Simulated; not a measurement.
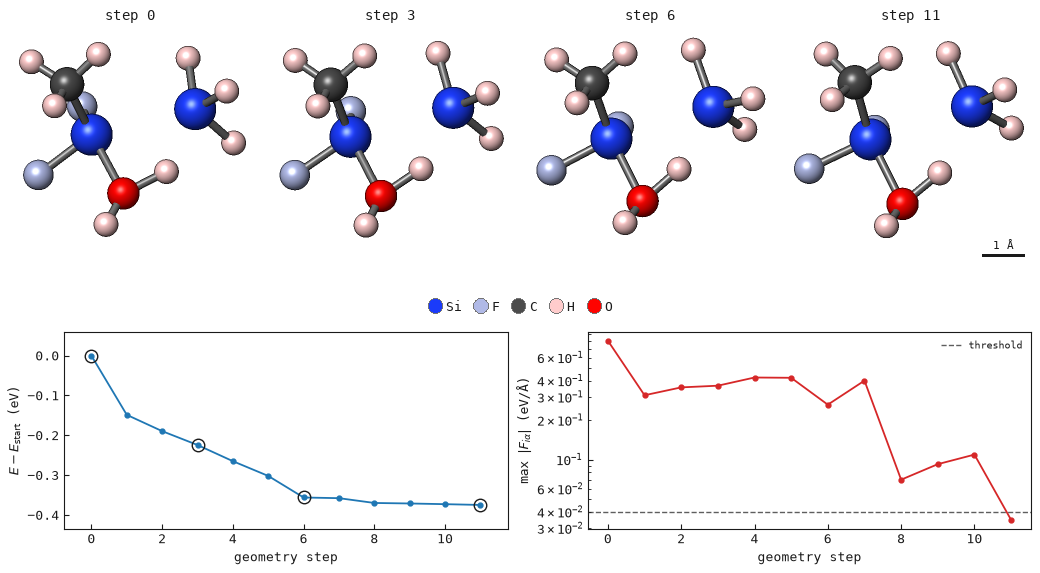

Frames of a constrained relaxation of CH$_{8}$F$_{2}$OSi$_{2}$, marked on the history of the run. A ball-and-stick model, seen at a tilt.

The reaction that was planned forms Si1–O7, Si2–H6 and breaks Si1–Si2, H6–O7 (atoms numbered from 1 in input order).

Method: RKS PBE0-D4/def2-SVP. Settings: held fixed: the distance between atoms 1 (Si) and 7 (O), the distance between atoms 2 (Si) and 6 (H), the distance between atoms 1 (Si) and 2 (Si), the distance between atoms 6 (H) and 7 (O), counting from 1; force threshold 0.04 eV/Å; at most 150 steps.

Q: What happens along the run?

A: The energy falls by 0.375 eV in 11 geometry steps. Largest force component left free by the constraints: 0.81 eV/Å at the start, 0.035 eV/Å at the end. The atom that moves furthest after the best rigid fit is an F atom (0.65 Å). By element the largest moves are F 0.65 Å, H 0.60 Å, O 0.35 Å, C 0.21 Å, Si 0.15 Å. Some distances before and after: H–Si 1.461 → 1.498 Å, C–Si 1.893 → 1.863 Å, H–Si 1.479 → 1.505 Å, C–H 1.084 → 1.102 Å. Among the angles between lasting bonds that change: F–Si–O 144.2° → 113.9°, F–Si–C 108.3° → 122.9°, C–Si–O 107.1° → 120.8°. The run took about 90 core-seconds on a shared host. From step 0 to 3: an H atom moves most (0.32 Å), energy −0.224 eV. From step 3 to 6: an F atom moves most (0.42 Å), energy −0.132 eV. From step 6 to 11: an H atom moves most (0.31 Å), energy −0.019 eV.

```tsv
step	E − E(0), eV	largest force component, eV/Å
0	0.0000	0.8058
1	-0.1486	0.3093
2	-0.1894	0.3551
3	-0.2242	0.3658
4	-0.2648	0.4223
5	-0.3019	0.4202
6	-0.3560	0.2622
7	-0.3577	0.3997
8	-0.3697	0.0702
9	-0.3710	0.0922
10	-0.3727	0.1091
11	-0.3747	0.0347
```

Hardware: 4 threads of AMD EPYC 7R13. The machine was shared with other jobs. The program was a development build.
